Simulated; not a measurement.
```xyz
12

Si   -0.6786    0.1620    0.0125
N    -0.0191   -1.5464    0.3729
H    -1.5651   -0.2215   -1.1490
H    -1.6511    0.5767    1.0434
C     0.5320    1.3473   -0.7522
H     0.5473   -1.0376    1.2283
F     0.6691    0.1541    1.7174
H    -0.7250   -2.2147    0.6567
H     0.5481   -1.9525   -0.3612
H     1.0442    1.9320    0.0093
H     1.2854    0.7957   -1.3238
H     0.0129    2.0048   -1.4541
```

A transition-state structure; geometry: PBE0-D4/def2-TZVP.

All numbers below come from RKS PBE0-D4/def2-TZVPP.

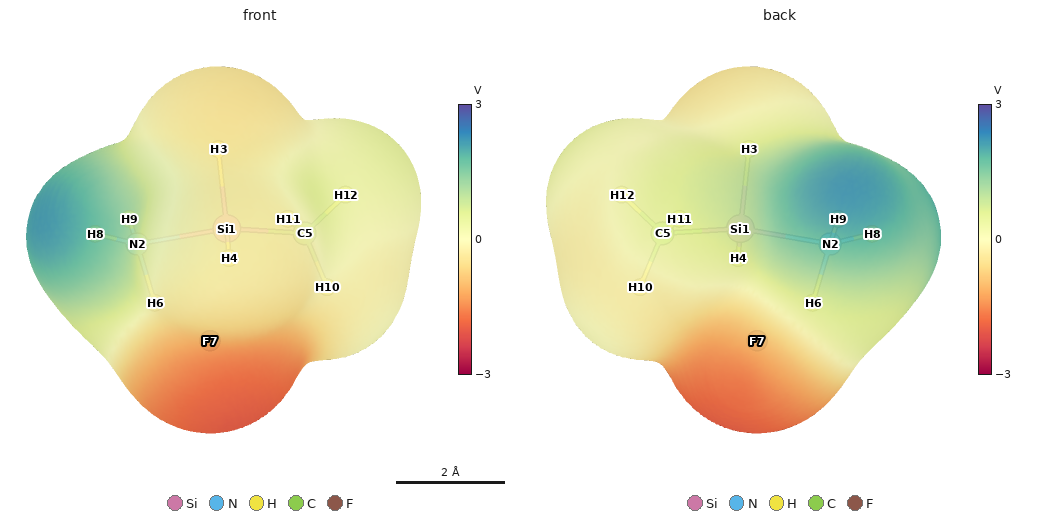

CH8NSi···F. The electrostatic potential painted on the density surface at 0.001 e/bohr³, seen from the front and from behind; red is negative and blue positive.

Which sites attract a positive test charge, and which a negative one?

A positive charge is drawn to the negative regions and a negative charge to the positive ones. The most negative region (about −2.0 V) lies over F7, the most positive (about +2.2 V) over H8 and H9.

Time and hardware: the PBE0-D4/def2-TZVPP run behind this (12 atoms in its input) took 2.5 s of wall time on 4 threads of Arm Neoverse V1. Launch command: `dft run in.yaml --threads 4 --pin off --events-out ev --progress --plain --max-ram 9574MiB`. The host was shared, and the program was a development build.
